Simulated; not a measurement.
# What ZnBr2 (model cell, started as rutile) distorts into

Which phase does ZnBr2 (model cell, started as rutile) fall into along its unstable mode, and how much energy does it gain?

Main program and level: unnamed code; DFT PBEsol, scalar-relativistic, plane waves, PAW.

The structure was built from a prototype and need not be the compound's stable phase.

### Step 1. The structure

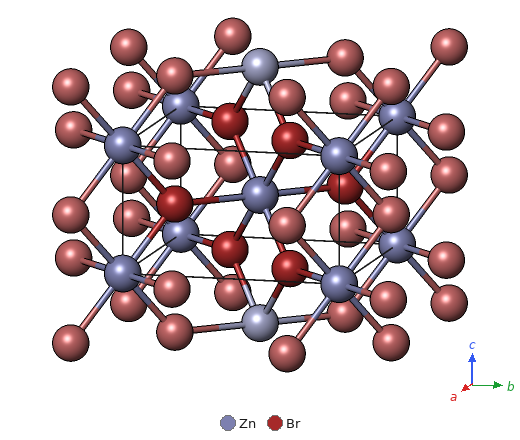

Start, viewed slightly off an axis; zinc blue, bromine red. Some periodic images of atoms are drawn too.

Coordinates:

```cif
data_structure
_symmetry_space_group_name_H-M 'P 1'
_symmetry_Int_Tables_number 1
_cell_length_a 6.3778
_cell_length_b 6.3778
_cell_length_c 3.7095
_cell_angle_alpha 90.000
_cell_angle_beta 90.000
_cell_angle_gamma 90.000
_cell_volume 150.89
loop_
_atom_site_label
_atom_site_type_symbol
_atom_site_fract_x
_atom_site_fract_y
_atom_site_fract_z
_atom_site_occupancy
Zn1 Zn 0.00000 0.00000 0.00000 1
Zn2 Zn 0.50000 0.50000 0.50000 1
Br3 Br 0.31035 0.31035 0.00000 1
Br4 Br 0.68965 0.68965 0.00000 1
Br5 Br 0.81035 0.18965 0.50000 1
Br6 Br 0.18965 0.81035 0.50000 1
```

### Step 2. Response at finite wavevector

The cell comes from relaxations at this level that are not shown. The mesh has a single point along some directions, so zone-edge points there are not solved. Linear response on a 1×1×2 q mesh gives force constants as far as a supercell of that size would.

input.yaml

```yaml
crystal:
  lattice:
    - [6.3778174714, 0.0, 0.0]
    - [0.0, 6.3778174714, 0.0]
    - [0.0, 0.0, 3.7095408363]
  atoms:
    - { symbol: Zn, position: [0.0, 0.0, 0.0] }
    - { symbol: Zn, position: [0.5, 0.5, 0.5] }
    - { symbol: Br, position: [0.3103537835, 0.3103537835, 0.0] }
    - { symbol: Br, position: [0.6896462165, 0.6896462165, 0.0] }
    - { symbol: Br, position: [0.8103537835, 0.1896462165, 0.5] }
    - { symbol: Br, position: [0.1896462165, 0.8103537835, 0.5] }
kpoints:
  mp_grid: { grid: [4, 4, 6] }
hamiltonian:
  xc: pbesol
scf:
  occupations: { method: fixed }
output:
  eigenvalues: true
phonons:
  method: dfpt
  dielectric: true
  rigid_motions: translations
  raman: true
  qmesh: [1, 1, 2]
  temperatures: { t_max: 1000, t_step: 50 }
  qpath:
    path:
      - [[0.0, 0.0, 0.0], [0.0, 0.5, 0.0], [0.5, 0.5, 0.0], [0.0, 0.0, 0.0], [0.0, 0.0, 0.5], [0.0, 0.5, 0.5], [0.5, 0.5, 0.5], [0.0, 0.0, 0.5]]
      - [[0.0, 0.5, 0.0], [0.0, 0.5, 0.5]]
      - [[0.5, 0.5, 0.0], [0.5, 0.5, 0.5]]
    npoints: 10
```

Run with:

```sh
> dft run input.yaml --threads 8 --pin off --max-ram 14336MiB --backend cpu --events-out ev --progress --plain --runs-dir out
```

Numbers of over 12 decimals in the logs are rounded to 6 here.

The program printed:

```text
Warning: phonons: the dynamical matrix that this run interpolates holds no multipole term above the dipole-dipole one, and a site of this crystal is no centre of inversion, so its interpolated transverse optical and acoustic branches and sound speeds can stay off near Gamma, and the density of states and the thermodynamics with them. What a run solves at a wave vector of phonons.qpoints, Gamma apart, where the deck admits one, is free of this, and under fd what a larger phonons.supercell samples
Engine: dft, x86_64-unknown-linux-gnu
Pseudopotentials: kind: paw
Pseudopotential: Zn, paw, valence charge 12, recommended cutoff 420 eV (normal), Zn.paw
Pseudopotential: Br, paw, valence charge 7, recommended cutoff 420 eV (normal), Br.paw
Functional definition: PBEsol
  exchange = pbesol_x
  correlation = pbesol_c
Crystal: 6 atoms, lattice volume = 150.891 Å³
Basis set: ecut = 420 eV, 2969 PW (Γ), exchange–correlation on 96×96×60 points (8 copies of the dense FFT grid, shifted against one another)
Bands: 32, of which v1, the nominal top of the filled ones, is band 26 counted from 1 (25 counted from 0)
Symmetry: 16 space group operations
k-points: 52 of 96 (irreducible under 1 space group operation, time reversal used)
Non-local potential: Zn, projectors of the file, l = 0: 2, l = 1: 2, l = 2: 3, l = 3: 1
Non-local potential: Br, projectors of the file, l = 0: 2, l = 1: 2, l = 2: 2
PAW form: soft (Blöchl's): semilocal exchange-correlation on the pseudo side does not see the compensation charge
PAW frozen core: Zn, regenerated for the run's functional, and the local potential with it (the file was generated under x = pbe(κ = 0.804, μ = 0.219515), c = pbe(β = 0.066725))
PAW frozen core: Br, regenerated for the run's functional, and the local potential with it (the file was generated under x = pbe(κ = 0.804, μ = 0.219515), c = pbe(β = 0.066725))
PAW one-centre angular grid: Zn, 590 points (default); XC on 64 Gauss nodes
PAW one-centre angular grid: Br, 110 points (default); XC on 64 Gauss nodes
Initial density: superposition of atomic densities (neutral atoms: chi_scale 0, normalization atom), corrected by the library's trained network
Initial wavefunctions: pseudopotential atomic-orbital guess
Functional: x = pbesol(κ = 0.804, μ = 0.123457), c = pbesol(β = 0.046)
SCF iter   1: F=—  HF=-17512.164432 eV  |F-HF|=—  |Δ(HF+E_count)|=         —  Δρ=3.34e-3  dr2=1.58e-2  ethr=1.77e-3  ⟨swp⟩=5.9  Hψ=7235  notcnv=0  defer=210
preconditioner: auto → Resta (q_TF=auto, 2.284 Å⁻¹)  ε∞=4.8  [insulator: Δε(μ)=1.734 eV  Ē_g=11.163 eV  n_scr=38 (ndim 8)  ℏωp=21.8 eV  f_vac=0.049  ε∞_Penn≈4.8]
SCF iter   2: F=—  HF=-17512.161998 eV  |F-HF|=—  |Δ(HF+E_count)|=   2.43e-3  Δρ=1.41e-3  dr2=4.83e-3  ethr=3.03e-5  ⟨swp⟩=2.2  Hψ=3429  notcnv=0  defer=208
SCF iter   3: F=—  HF=-17512.161338 eV  |F-HF|=—  |Δ(HF+E_count)|=   6.59e-4  Δρ=1.15e-3  dr2=1.04e-3  ethr=9.29e-6  ⟨swp⟩=2.4  Hψ=2861  notcnv=0  defer=208
SCF iter   4: F=—  HF=-17512.160890 eV  |F-HF|=—  |Δ(HF+E_count)|=   4.48e-4  Δρ=2.16e-4  dr2=4.96e-5  ethr=2.00e-6  ⟨swp⟩=2.0  Hψ=2813  notcnv=0  defer=208
SCF iter   5: F=—  HF=-17512.160902 eV  |F-HF|=—  |Δ(HF+E_count)|=   1.23e-5  Δρ=7.42e-5  dr2=1.34e-5  ethr=9.54e-8  ⟨swp⟩=2.0  Hψ=2913  notcnv=0  defer=193
SCF iter   6: F=—  HF=-17512.160900 eV  |F-HF|=—  |Δ(HF+E_count)|=   2.69e-6  Δρ=1.69e-5  dr2=5.91e-7  ethr=2.58e-8  ⟨swp⟩=2.5  Hψ=3084  notcnv=0  defer=129
SCF iter   7: F=—  HF=-17512.160901 eV  |F-HF|=—  |Δ(HF+E_count)|=   1.34e-6  Δρ=3.34e-6  dr2=2.22e-8  ethr=1.14e-9  ⟨swp⟩=2.4  Hψ=2850  notcnv=0  defer=109
SCF iter   8: F=—  HF=-17512.160901 eV  |F-HF|=—  |Δ(HF+E_count)|=   1.29e-8  Δρ=7.90e-7  dr2=1.92e-9  ethr=4.27e-11  ⟨swp⟩=2.0  Hψ=2744  notcnv=0  defer=109
SCF iter   9: F=-17512.160901 eV  HF=-17512.160901 eV  |F-HF|=1.56e-10  |Δ(HF+E_count)|=   2.22e-9  Δρ=2.01e-7  dr2=9.11e-11  ethr=1.00e-12  ⟨swp⟩=14.3  Hψ=13952  notcnv=0
SCF 1 converged in 9 iterations: F = -17512.160901 eV  dr2 = 9.11e-11
  greatest PAW one-centre occupation: 0.989 electrons in one spin orbital (limit 2), on the Zn atom at site 0 (counted from 0), in its partial waves of l = 2
DFPT response loops at Γ: preconditioner auto → Resta (q_TF=auto, 2.284 Å⁻¹)  ε∞=5.8 (no band partly filled); β = 1.00, the filter's whole step (`scf.mixing.beta` (0.50) is not read by the response loops at its default; to damp them type it under 1.00, their step now; it binds the ground state too); Broyden in place of MSR1
── the response to a field inside a basis, on 8×8×12 k-points: an SCF that follows is theirs, and a resumed run solves both again ──
Bands: 27, of which v1, the nominal top of the filled ones, is band 26 counted from 1 (25 counted from 0)
k-points: 60
Initial density: handed on by an earlier stage of this run
Initial wavefunctions: pseudopotential atomic-orbital guess (no wavefunctions were taken with the density)
Eigensolver: Dense (60 Hₖ)
SCF iter   1: F=—  HF=-17512.130995 eV  |F-HF|=—  |Δ(HF+E_count)|=         —  Δρ=2.05e-4  dr2=2.33e-5  ethr=1.00e-1
preconditioner: auto → Resta (q_TF=auto, 2.284 Å⁻¹)  ε∞=7.4  [insulator: Δε(μ)=1.873 eV  Ē_g=8.647 eV  n_scr=38 (ndim 8)  ℏωp=21.8 eV  f_vac=0.048  ε∞_Penn≈7.4]
SCF iter   2: F=—  HF=-17512.131009 eV  |F-HF|=—  |Δ(HF+E_count)|=   1.41e-5  Δρ=1.37e-4  dr2=1.22e-5  ethr=4.49e-8
SCF iter   3: F=—  HF=-17512.131015 eV  |F-HF|=—  |Δ(HF+E_count)|=   6.24e-6  Δρ=5.72e-5  dr2=2.45e-6  ethr=2.34e-8
SCF iter   4: F=—  HF=-17512.131013 eV  |F-HF|=—  |Δ(HF+E_count)|=   2.25e-6  Δρ=6.77e-6  dr2=4.41e-8  ethr=4.71e-9
SCF iter   5: F=—  HF=-17512.131013 eV  |F-HF|=—  |Δ(HF+E_count)|=   1.09e-7  Δρ=1.96e-6  dr2=6.24e-9  ethr=8.48e-11
SCF iter   6: F=—  HF=-17512.131013 eV  |F-HF|=—  |Δ(HF+E_count)|=   4.58e-9  Δρ=5.09e-7  dr2=7.70e-10  ethr=1.20e-11
SCF iter   7: F=-17512.131013 eV  HF=-17512.131013 eV  |F-HF|=6.18e-11  |Δ(HF+E_count)|=  7.60e-10  Δρ=1.49e-7  dr2=7.77e-11  ethr=1.48e-12
SCF 1 converged in 7 iterations: F = -17512.131013 eV  dr2 = 7.77e-11
  greatest PAW one-centre occupation: 0.989 electrons in one spin orbital (limit 2), on the Zn atom at site 1 (counted from 0), in its partial waves of l = 2
DFPT response loops at Γ: preconditioner auto → Resta (q_TF=auto, 2.284 Å⁻¹)  ε∞=5.7 (no band partly filled); β = 1.00, the filter's whole step (`scf.mixing.beta` (0.50) is not read by the response loops at its default; to damp them type it under 1.00, their step now; it binds the ground state too); Broyden in place of MSR1
DFPT response loops at Γ: mixed as the last ones told, above
[...]
Γ frequencies (cm⁻¹): -46.08 -46.08 -3.44 0.00 0.00 0.00 59.96 76.82 85.60 85.60 87.97 87.97 150.18 164.04 170.11 187.30 194.95 194.95
  ε∞ (high-frequency dielectric tensor):
        4.936162     0.000000     0.000000
        0.000000     4.936162     0.000000
        0.000000     0.000000     5.176417
  softest optical mode at Γ: -46.08 cm⁻¹; the repairs (sum rule, projections) moved no ω² at Γ by more than (1.32 cm⁻¹)²
  Born effective charges Z* (e; rows j = field, columns β = displacement):
    site 0:
         2.60552    0.42114    0.00000
         0.42114    2.60552    0.00000
         0.00000    0.00000    2.89768
    site 1:
         2.60552   -0.42114    0.00000
        -0.42114    2.60552    0.00000
         0.00000    0.00000    2.89768
    site 2:
        -1.30276   -0.69790    0.00000
        -0.69790   -1.30276    0.00000
         0.00000    0.00000   -1.44884
    site 3:
        -1.30276   -0.69790    0.00000
        -0.69790   -1.30276    0.00000
         0.00000    0.00000   -1.44884
    site 4:
        -1.30276    0.69790    0.00000
         0.69790   -1.30276    0.00000
         0.00000    0.00000   -1.44884
    site 5:
        -1.30276    0.69790    0.00000
         0.69790   -1.30276    0.00000
         0.00000    0.00000   -1.44884
  Z* charge neutrality: 6.474e-3 e pre-enforcement
  solved inside a basis spanned on kpoints, on 8×8×12 k-points transformed towards the longest dipole: ε∞ is read to err by 2.6e-2, Z* by 3.3e-2 e (field_mesh: kpoints solves on kpoints); Z* is corrected for what the basis lacks
  Raman tensors (in the event stream and the table raman_tensors.tsv): an entry may err by 8.8e-3 Å², one of the second-order susceptibility by 1.0e-18 pm/V (basis, points and sum rule); their sum over the sites missed zero by 1.776e-15 Å² ahead of its enforcement
  optical modes at Γ without the LO–TO term, one row a degenerate level:
      ω (cm⁻¹)  modes    IR ((D/Å)²/amu)  static Raman (Å⁴/amu)  depolarisation
        -46.08      2            10.7218                 0.0000               —
         -3.44      1             0.0000                 0.2803           0.750
         59.96      1             0.0000                 0.0000               —
         76.82      1             0.0000                 0.0000               —
         85.60      2             0.2517                 0.0000               —
         87.97      2             0.0000                 4.3397           0.750
        150.18      1             0.0000               238.2765           0.012
        164.04      1             8.3502                 0.0000               —
        170.11      1             0.0000                 0.0000               —
        187.30      1             0.0000                 8.5310           0.750
        194.95      2             3.9044                 0.0000               —
  optical modes at Γ + LO–TO along q̂ = [1.0000, 0.0000, 0.0000]:
      ω (cm⁻¹)  modes    IR ((D/Å)²/amu)  static Raman (Å⁴/amu)  depolarisation
        -46.08      1             5.3609                 0.0000               —
         -3.44      1             0.0000                 0.2803           0.750
         59.96      1             0.0000                 0.0000               —
         76.82      1             0.0000                 0.0000               —
         81.78      1             0.3218                 0.0000               —
         85.60      1             0.1259                 0.0000               —
         87.97      2             0.0000                 4.3397           0.750
        107.34      1             3.1481                 0.0000               —
        150.18      1             0.0000               238.2765           0.012
        164.04      1             8.3502                 0.0000               —
        170.11      1             0.0000                 0.0000               —
        187.30      1             0.0000                 8.5310           0.750
        194.95      1             1.9522                 0.0000               —
        215.18      1             3.9690                 0.0000               —
  optical modes at Γ + LO–TO along q̂ = [0.0000, 1.0000, 0.0000]:
      ω (cm⁻¹)  modes    IR ((D/Å)²/amu)  static Raman (Å⁴/amu)  depolarisation
        -46.08      1             5.3609                 0.0000               —
         -3.44      1             0.0000                 0.2803           0.750
         59.96      1             0.0000                 0.0000               —
         76.82      1             0.0000                 0.0000               —
         81.78      1             0.3218                 0.0000               —
         85.60      1             0.1259                 0.0000               —
         87.97      2             0.0000                 4.3397           0.750
        107.34      1             3.1481                 0.0000               —
        150.18      1             0.0000               238.2765           0.012
        164.04      1             8.3502                 0.0000               —
        170.11      1             0.0000                 0.0000               —
        187.30      1             0.0000                 8.5310           0.750
        194.95      1             1.9522                 0.0000               —
        215.18      1             3.9690                 0.0000               —
  optical modes at Γ + LO–TO along q̂ = [0.0000, 0.0000, 1.0000]:
      ω (cm⁻¹)  modes    IR ((D/Å)²/amu)  static Raman (Å⁴/amu)  depolarisation
        -46.08      2            10.7218                 0.0000               —
         -3.44      1             0.0000                 0.2803           0.750
         59.96      1             0.0000                 0.0000               —
         76.82      1             0.0000                 0.0000               —
         85.60      2             0.2517                 0.0000               —
         87.97      2             0.0000                 4.3397           0.750
        150.18      1             0.0000               238.2765           0.012
        170.11      1             0.0000                 0.0000               —
        187.30      1             0.0000                 8.5310           0.750
        194.95      2             3.9044                 0.0000               —
        222.96      1             8.3502                 0.0000               —
--- Phonons (arbitrary-q DFPT): 2 irreducible q on the 1×1×2 mesh ---
  q = [0.0000, 0.0000, 0.0000] (star 1, of the zone-centre solve; hermiticity 8.77e-6, symmetrization 4.14e-6): -46.08 -46.08 -3.44 -0.00 -0.00 -0.00 59.96 76.82 85.60 85.60 87.97 87.97 150.18 164.04 170.11 187.30 194.95 194.95
  q = [0.0000, 0.0000, -0.5000] (star 1, 4 solved perturbations in 136 linear systems a pass and spin channel, the states on 40 of 96 k-point pairs; hermiticity 2.93e-7, symmetrization 1.08e-12): -51.01 -51.01 49.98 49.98 51.78 51.78 67.32 67.32 106.37 106.37 137.38 137.38 154.98 154.98 173.51 173.51 205.29 205.29
  sum rule: each row above includes the acoustic sum rule's correction from the zone centre's row sums; it moved no ω² by more than (0.39 cm⁻¹)²
  mesh force constants: q→R imaginary residual 0.00e0; ASR residual 3.614e-5 → 0.000e0 eV/Å²; symmetrization residual 4.441e-15 eV/Å²
  interpolated dispersion: 94 rows × 18 modes
  density of states and harmonic sums: on the 10×10×18 q-mesh, interpolated from the force constants of a 1×1×2 supercell (with the dipole–dipole term)
  largest difference from the sums on the solved wave vectors: F 6.83e-1 eV, S 9.12e-4 and C_V 2.29e-4 eV/K
  zero-point energy: 0.113567 eV/cell   skipped modes (ω ≤ 0): 285, of them read as no rigid motion or as one in doubt: 282 (1.337e0 modes/cell left out, lowest -52.48 cm⁻¹)   left out of the sums: 7.44e-2 of the cell's modes: C_V's classical limit lies that fraction below 3 k_B per atom; for a crystal, a wire or a layer, F and S can be off by more, and a phonons.interpolated_qmesh denser along its periods is the remedy for the sampling
[key lines of the parts left out:]
SCF converged after 9 iterations
Free energy (F): -17512.160901 eV
Fermi energy:    3.815383 eV
```

Run time: 3.2 min. Hardware: 8 threads of Intel Xeon 6975P-C (Granite Rapids), shared host; peak memory 3.6 GiB.

This step gave:

* gap on the k-mesh: 1.788 eV
* volume per atom: 25.15 Å³
* sum-rule residual before enforcement: 3.61e-5 eV/Å²
* miss of the charge sum rule: 0.006474 e
* estimated error of the dielectric tensor: 0.02650
* estimated error of the Born charges: 0.03295 e
* point group: 4/mmm
* highest optical mode at the zone centre (no LO-TO term): 194.9 cm⁻¹
* lowest optical zone-centre mode: -46.08 cm⁻¹
* mean high-frequency dielectric constant: 5.016
* largest Born charge (third of the trace): 2.703 e
* top of the zone-centre spectrum with the field: 223.0 cm⁻¹
* lowest mode on the q mesh (acoustic modes at Γ apart): -51.01 cm⁻¹
* highest frequency at a solved wavevector (no LO-TO term at Γ): 205.3 cm⁻¹

Frequencies (cm⁻¹) solved at each irreducible wavevector; negative means imaginary. Frequencies by wavevector, by row:

```tsv
q in reciprocal lattice units	star	mode 1	mode 2	mode 3	mode 4	mode 16	mode 17	mode 18
0 0 0	1	-46.1	-46.1	-3.4	0	187.3	194.9	194.9
0 0 -0.5	1	-51	-51	50	50	173.5	205.3	205.3
```

Symmetry leaves 2 wavevectors to solve. The lowest mode among them, the acoustic zeros apart, lies at q = (0, 0, -0.5) and is imaginary, 51.0i cm⁻¹, so the energy falls along it.

The log warns of the k mesh: “the force constants stand on the 4×4×6 k-mesh, whose period is 9.90 times the interband length at k = (0.0000, 0.0000, 0.0000), direct gap 1.788 eV, under 14: take them and everything formed from them as unconverged”.

### Step 3. The mode frozen in, largest atomic shift 0 Å

The mode followed lies at Γ with frequency 46.1i cm⁻¹ and is 2-fold degenerate, one of the unstable modes though not the softest. At small amplitude the distorted cell has space group no. 38 by a symmetry search on the positions. The undistorted cell that holds it gives the zero of energy on the same k mesh.

input.yaml, the sections that differ from step 2:

```yaml
scf:
  occupations: { method: gaussian, width: 0.02 }
output:
  forces: true
  stress: true
  eigenvalues: true
# crystal, kpoints, hamiltonian: as in step 2
# phonons: removed
```

The program printed:

```text
[...]
Crystal: 6 atoms, lattice volume = 150.891 Å³
Basis set: ecut = 420 eV, 2969 PW (Γ), exchange–correlation on 90×90×50 points (8 copies of the dense FFT grid, shifted against one another)
Bands: 32, of which v1, the nominal top of the filled ones, is band 26 counted from 1 (25 counted from 0)
Symmetry: 16 space group operations
[...]
k-points: 24 of 96
[...]
k-point 0: bands = [... 22 lower, 3.4186, 3.4927, 3.4927, 3.8154, 5.6035, 8.3716, 9.3160, 9.3160, ... 1 higher]
  k-point 1: bands = [... 22 lower, 2.5143, 3.5096, 3.5096, 3.6693, 6.4725, 9.0987, 9.8418, 10.2961, ... 1 higher]
  k-point 2: bands = [... 22 lower, 1.8886, 3.2193, 3.2475, 3.2475, 6.8213, 8.5145, 10.6059, 10.9489, ... 1 higher]
  k-point 23: bands = [... 22 lower, 2.9616, 2.9616, 3.0016, 3.0016, 6.6884, 6.6884, 10.1404, 10.1404, ... 1 higher]
[key lines of the parts left out:]
SCF converged after 7 iterations
Free energy (F): -17512.160901 eV
Fermi energy:    4.709466 eV
P = ⅓ Tr σ = 0.0002 GPa (0.002 kbar)
```

Run time: 1.3 s. Hardware: 8 threads; peak memory 0.62 GiB.

Numbers from this step:

```yaml
pressure: 2.17e-4 GPa
energy_from_the_undistorted_cell: 0 meV/atom
```

At this level the gap is 1.79 eV on the k-mesh of the self-consistent run, which can miss the band edges.

[end of part 1 of 3]

[Logs are printed without paths, hosts, clocks, repeated set-up lines and the standing remarks that a program may print on its own settings, such as how far it seeks lower states.]

[Hosts, paths, dates, database ids (printed as entryN), source tags and the programs' standing remarks are cut or masked in the printed files.]
